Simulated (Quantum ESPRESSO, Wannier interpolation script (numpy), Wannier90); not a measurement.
# 1T WSeTe monolayer: intrinsic spin Hall effect, part 2 of 2

Aim: the intrinsic spin Hall conductivity of 1T WSeTe monolayer and its change with filling.

Quantum ESPRESSO and Wannier90; PBE, plane waves, spinors with spin–orbit coupling; Wannier interpolation.

So far. Step 3 (Relaxation): Over 8 geometries the lattice constant goes from 3.405 to 3.391 Å and the thickness between the outer atoms from 3.58 to 3.60 Å; the total force ends at 0.0088 eV/Å. Step 4 (Self-consistent run): The run, held to time reversal, converged; its Fermi energy lies at 3.37 eV on this program's zero.

**8. Wannier90**

Level of this step: PBE plane-wave DFT on spinors with spin-orbit coupling, PseudoDojo norm-conserving fully relativistic potentials; Wannier functions (Wannier90).

The subspace is chosen for smoothness across the zone with the frozen states kept; with no localisation steps the functions are the projections of the trial orbitals on that subspace.

Input file w.win:

```
num_wann = 28
num_bands = 94
exclude_bands = 1-28
dis_win_max = 23.24
dis_froz_max = 6.51
dis_num_iter = 100
dis_conv_tol = 1e-7
dis_mix_ratio = 0.8
num_iter = 0
conv_tol = 1e-6
conv_window = 4
num_print_cycles = 50
guiding_centres = true
spinors = true
spn_formatted = true
write_u_matrices = true
begin projections
f=0.000000,0.000000,0.506750:s;d
f=0.333333,0.666667,0.606867:s;p
f=0.666667,0.333333,0.386383:s;p
end projections
begin unit_cell_cart
ang
 3.39144924 0.00000000 0.00000000
 -1.69572462 2.93708120 0.00000000
 0.00000000 0.00000000 16.35000000
end unit_cell_cart
begin atoms_frac
W 0.00000000 0.00000000 0.50674962
Se 0.33333333 0.66666667 0.60686719
Te 0.66666667 0.33333333 0.38638319
end atoms_frac
mp_grid = 5 5 1
begin kpoints
 0.0000000000 0.0000000000 0.0000000000
 0.0000000000 0.2000000000 0.0000000000
 0.0000000000 0.4000000000 0.0000000000
 ... (the rest of the uniform mesh)
end kpoints
```

On the command line:

```
$ OMP_NUM_THREADS=1 mpirun -n 4 wannier90.x w > wannier90.out
```

The program printed:

```text
[excerpt: banners, tables of k-points and intermediate centres left out]
                                    SYSTEM
                                    ------
                              Lattice Vectors (Ang)
                    a_1     3.391449   0.000000   0.000000
                    a_2    -1.695725   2.937081   0.000000
                    a_3     0.000000   0.000000  16.350000
                   Unit Cell Volume:     162.86173  (Ang^3)
                        Reciprocal-Space Vectors (Ang^-1)
                    b_1     1.852655   1.069631  -0.000000
                    b_2     0.000000   2.139262   0.000000
                    b_3     0.000000  -0.000000   0.384293
 *----------------------------------------------------------------------------*
 |   Site       Fractional Coordinate          Cartesian Coordinate (Ang)     |
 +----------------------------------------------------------------------------+
 | w    1   0.00000   0.00000   0.50675   |    0.00000   0.00000   8.28536    |
 | se   1   0.33333   0.66667   0.60687   |   -0.00000   1.95805   9.92228    |
 | te   1   0.66667   0.33333   0.38638   |    1.69572   0.97903   6.31737    |
 *----------------------------------------------------------------------------*
                                ------------
[... cut ...]
  WF centre and spread   10  ( -0.000000, -0.034730,  8.290903 )     1.68850899
  WF centre and spread   11  (  0.000000,  0.035198,  8.290903 )     1.68853919
  WF centre and spread   12  (  0.000000,  0.035198,  8.290903 )     1.68853919
  WF centre and spread   13  ( -0.000016,  1.958063,  9.898598 )     1.34416334
  WF centre and spread   14  ( -0.000016,  1.958063,  9.898598 )     1.34416334
  WF centre and spread   15  ( -0.000000,  1.958054,  9.877628 )     2.51001571
  WF centre and spread   16  ( -0.000000,  1.958054,  9.877628 )     2.51001571
  WF centre and spread   17  (  0.000016,  1.984200,  9.848483 )     2.17732787
  WF centre and spread   18  (  0.000016,  1.984200,  9.848483 )     2.17732787
  WF centre and spread   19  ( -0.000000,  1.930577,  9.848483 )     2.17736084
  WF centre and spread   20  ( -0.000000,  1.930577,  9.848483 )     2.17736084
  WF centre and spread   21  (  1.695740,  0.979018,  6.325361 )     1.48034957
  WF centre and spread   22  (  1.695740,  0.979018,  6.325361 )     1.48034957
  WF centre and spread   23  (  1.695726,  0.979026,  6.249430 )     2.38396973
  WF centre and spread   24  (  1.695726,  0.979026,  6.249430 )     2.38396973
  WF centre and spread   25  (  1.695709,  1.007563,  6.214520 )     2.17449756
  WF centre and spread   26  (  1.695709,  1.007563,  6.214520 )     2.17449756
  WF centre and spread   27  (  1.695725,  0.949178,  6.214530 )     2.17453351
  WF centre and spread   28  (  1.695725,  0.949178,  6.214530 )     2.17453351
  Sum of centres and spreads ( 13.565797, 23.492936,226.214278 )    58.85393712
         Spreads (Ang^2)       Omega I      =    41.892570859
        ================       Omega D      =     0.376298494
                               Omega OD     =    16.585067758
    Final Spread (Ang^2)       Omega Total  =    58.853937111
 Writing checkpoint file w.chk... done
 *---------------------------------------------------------------------------*
 |                               PLOTTING                                    |
 *---------------------------------------------------------------------------*
 *===========================================================================*
 *===========================================================================*
 All done: wannier90 exiting
```

Wannier90's subspace iteration was stopped at its cap, which is common practice; the check of the interpolation is the first test of the model.

Read from the output:

```yaml
gauge_invariant_spread: 41.89 Å²
diagonal_spread: 0.3763 Å²
off_diagonal_spread: 16.59 Å²
total_spread: 58.85 Å²
```

**9. Check of the interpolation**

Before any sum the model is held against the path.

Input file w.win:

```
(the same file with)
geninterp = true
```

On the command line:

```
$ OMP_NUM_THREADS=1 postw90.x w > geninterp.out
```

The program printed:

```text
[excerpt: banners, tables of k-points and intermediate centres left out]
                                    SYSTEM
                                    ------
                              Lattice Vectors (Ang)
                    a_1     3.391449   0.000000   0.000000
                    a_2    -1.695725   2.937081   0.000000
                    a_3     0.000000   0.000000  16.350000
                   Unit Cell Volume:     162.86173  (Ang^3)
                        Reciprocal-Space Vectors (Ang^-1)
                    b_1     1.852655   1.069631  -0.000000
                    b_2     0.000000   2.139262   0.000000
                    b_3     0.000000  -0.000000   0.384293
 *----------------------------------------------------------------------------*
 |   Site       Fractional Coordinate          Cartesian Coordinate (Ang)     |
 +----------------------------------------------------------------------------+
 | w    1   0.00000   0.00000   0.50675   |    0.00000   0.00000   8.28536    |
 | se   1   0.33333   0.66667   0.60687   |   -0.00000   1.95805   9.92228    |
 | te   1   0.66667   0.33333   0.38638   |    1.69572   0.97903   6.31737    |
 *----------------------------------------------------------------------------*
 *-------------------------------- POSTW90 -----------------------------------*
 |  Number of Wannier Functions               :                28             |
 |  Number of electrons per state             :                 1             |
 |  Scissor shift applied to conduction bands :             0.000             |
 |  Number of valence bands                   :       not defined             |
 |  Fermi energy (eV)                         :             0.000             |
 |  Output verbosity (1=low, 5=high)          :                 1             |
[... cut ...]
 *----------------------------------------------------------------------------*
 *----------------------------------------------------------------------------*
 *------------------------Generic Band Interpolation--------------------------*
 |  Compute Properties at given k-points      :                 T             |
 |  Calculate band gradients                  :                 F             |
 |  Write data into a single file             :                 T             |
 *----------------------------------------------------------------------------*
 *---------------------------------- K-MESH ----------------------------------*
 +----------------------------------------------------------------------------+
 |                    Distance to Nearest-Neighbour Shells                    |
 |                    ------------------------------------                    |
 |          Shell             Distance (Ang^-1)          Multiplicity         |
 |          -----             -----------------          ------------         |
 +----------------------------------------------------------------------------+
 | The b-vectors are chosen automatically                                     |
 | The following shells are used:                       1,  2                 |
 +----------------------------------------------------------------------------+
 |                        Shell   # Nearest-Neighbours                        |
 |                        -----   --------------------                        |
 |                          1               2                                 |
 |                          2               6                                 |
 +----------------------------------------------------------------------------+
 | Completeness relation is fully satisfied [Eq. (B1), PRB 56, 12847 (1997)]  |
 +----------------------------------------------------------------------------+
 |                  b_k Vectors (Ang^-1) and Weights (Ang^2)                  |
 |                  ----------------------------------------                  |
 |            No.         b_k(x)      b_k(y)      b_k(z)        w_b           |
 |            ---        --------------------------------     --------        |
 +----------------------------------------------------------------------------+
 |                           b_k Directions (Ang^-1)                          |
 |                           -----------------------                          |
 |            No.           x           y           z                         |
 |            ---        --------------------------------                     |
 +----------------------------------------------------------------------------+
 Reading restart information from file w.chk :
 written on   at 00:14:32 ... done
 *---------------------------------------------------------------------------*
 |                      Generic Band Interpolation routines                  |
 *---------------------------------------------------------------------------*
 |                                All done.                                  |
 *---------------------------------------------------------------------------*
 *===========================================================================*
 *===========================================================================*
 All done: postw90 exiting
```

Wannier model against the run's bands. Electronic bands along the path, in eV, zero at the Fermi level; # counts the bands kept:

```tsv
point	#11	#12	#13	#14	#15	#16	#17	#18
Γ	-0.61	-0.61	-0.55	-0.55	0.61	0.61	1.18	1.18
M	-1.99	-1.99	-0.98	-0.98	1.09	1.09	1.37	1.37
K	-3.50	-3.45	-0.04	0.07	0.40	0.61	0.94	1.01
Γ	-0.61	-0.61	-0.55	-0.55	0.61	0.61	1.18	1.18
```

The same for DFT:

```tsv
point	#11	#12	#13	#14	#15	#16	#17	#18
Γ	-0.61	-0.61	-0.55	-0.55	0.61	0.61	1.18	1.18
M	-2.02	-2.02	-1.04	-1.04	1.21	1.21	1.53	1.53
K	-3.58	-3.52	-0.09	0.00	0.31	0.54	0.84	0.89
Γ	-0.61	-0.61	-0.55	-0.55	0.61	0.61	1.18	1.18
```

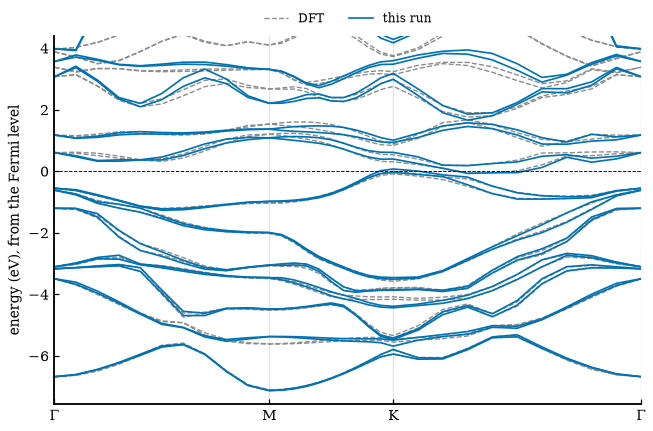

Electronic bands along the path; dashed: DFT.

This step gave:

```yaml
miss_along_the_path_near_the_fermi_energy_r_m_s: 0.0563 eV
miss_along_the_path_near_the_fermi_energy_largest: 0.2365 eV
```

**10. Interpolation on dense meshes**

Now the model is summed over the zone. Several meshes show the convergence; the finer ones use the symmetry of the state to skip equivalent points.

A script takes Wannier90's subspace and gauge as they are, with no iterations of its own, and reads the exact spin matrices. Pairs of states closer than 0.02 eV are damped in the spin and orbital sums (the key broadening serves the optics alone). Meshes are rounded to multiples of the Wannier mesh, and the results are averaged over the point group, which imposes its zeros and equalities. The cell holds 16.4 Å along the normal, vacuum included. Logs give S/cm of that cell; tables and results give the sheet's conductance, and components with a current or field along the normal have no meaning.

Input file berry.in:

```
seed = w
model = wannier90
reduce_mesh = true
fermi_energy = 3.37718
temperature = 100
threads = 4
meshes = 55 55 1  120 120 1  180 180 1
outer_window = -11.67 23.24
frozen_window = -11.67 6.51
broadening = 0.1
plane = -0.5 -0.5 -0.0  1 0 0  0 1 0
plane_points = 61
filled_bands = 18
```

On the command line:

```
$ python berry.py berry.in
```

The program printed:

```text
Wannier interpolation of Berry-phase quantities

 bands 94, functions 28, k-points 25 (5 5 1), neighbours 8
 states in the outer window: 82 to 92; frozen: 24 to 26
 subspace: Omega_I = 41.8926 A^2 [...]; least singular value of the projections 1.53e-01; [...]; share on the trial orbitals 0.9129
 total spread 58.8539 A^2
   n      centre (A)                     spread (A^2)
   1    0.0000    0.0000    7.3701     3.9981
   2    0.0000    0.0000    7.3701     3.9981
   3    0.0000    0.0000    8.2246     1.9539
   4    0.0000    0.0000    8.2246     1.9539
   5    0.0000   -0.0249    8.2268     1.8378
   6    0.0000   -0.0249    8.2268     1.8378
[...]
sums are averaged over 12 operations of the point group (6 with time reversal)
 model ready after 1 s

 anomalous Hall conductivity at the Fermi level (S/cm)
   mesh            T = 0: yz          zx          xy    |  T: yz          zx          xy       seconds   points summed
   55   55    1          0.0         0.0         0.0  |         0.0         0.0         0.0       1.1      3025
  120  120    1          0.0         0.0         0.0  |         0.0         0.0         0.0       0.6      1525
  180  180    1          0.0         0.0         0.0  |         0.0         0.0         0.0       1.1      3175
 mesh 55 55 1: spin Hall z:xy x:yz y:zx    -180.4      -2.3       6.4; orbital     405.3     141.0     563.4; Nernst   0.000   0.000   0.000
 mesh 120 120 1: spin Hall z:xy x:yz y:zx    -177.9      -2.3       6.6; orbital     416.9     141.0     556.1; Nernst   0.000   0.000   0.000
 mesh 180 180 1: spin Hall z:xy x:yz y:zx    -177.9      -2.3       6.5; orbital     412.5     141.0     558.9; Nernst   0.000   0.000   0.000
 largest part removed by the averaging on the shifted mesh 55 55 1 (noise of model and mesh): ahc 9, shc 3, ohc 3

 at the Fermi level, T = 100 K: states below 18.039, density of states 0.963 /eV a cell
[...]
plasma energies xx yy zz (eV):    1.229    1.229    0.000
[...]
spin Hall conductivity ((hbar/e) S/cm); rows current, columns field
   x       -17.1        0.0        0.0
             0.0       17.1       -2.3
             0.0       -6.5        0.0
   y         0.0       17.1        2.3
            17.1        0.0        0.0
             6.5        0.0        0.0
   z         0.0     -177.9        0.0
           177.9        0.0        0.0
             0.0        0.0        0.0
 orbital (atom-centred) Hall conductivity ((hbar/e) S/cm); rows current, columns field
   x         6.3        0.0        0.0
             0.0       -6.3      141.0
             0.0     -558.9        0.0
   y         0.0       -6.3     -141.0
            -6.3        0.0        0.0
           558.9        0.0        0.0
   z         0.0      412.5        0.0
          -412.5        0.0        0.0
             0.0        0.0        0.0
 Berry curvature dipole D_ab:   0.0000   0.0115   0.0000  -0.0115   0.0000   0.0000   0.0000   0.0000   0.0000

[...]
curvature map on 61 x 61 points: largest |Omega| x y z (A^2)        5.5        5.7      214.2

 hybrid Wannier centres of the lowest 18 bands of the model
   normal  place   least direct gap (eV)   Z2
   b3      0.0          0.112                  0

 done after 6 s
```

It took 6 s on 4 threads; peak memory 0.19 GiB; 14 s of CPU time.

The model misses the run's bands near the Fermi energy by more than 50 meV r.m.s. or 400 meV, so its sums are not taken as properties.

This step gave:

| Item | Value |
| --- | --- |
| least singular value of the projections | 0.1530 |
| miss along the path near the Fermi energy, r.m.s. | 0.0563 eV |
| miss along the path near the Fermi energy, largest | 0.2365 eV |

**11. Results**

* Hall conductivities: none obtained

No Hall value is taken from this chain: the model missed its limits, as told above.

[Logs and program files are shortened in this print: banners, set-up blocks, solver, clock and traceback lines can be left out without a mark of their own.]

[Logs are printed without paths, hosts, clocks, repeated set-up lines and the standing remarks that a program may print on its own settings, such as how far it seeks lower states.]

[Hosts, paths, dates, database ids (printed as entryN), source tags and the programs' standing remarks are cut or masked in the printed files.]

[Where a cell is said to come from a database of computed structures, the database is the Materials Project.]

[Lattice constants of own cells that a recipe calls measured were typed without a cited source.]

[This study's Quantum ESPRESSO runs used version 7.5.]
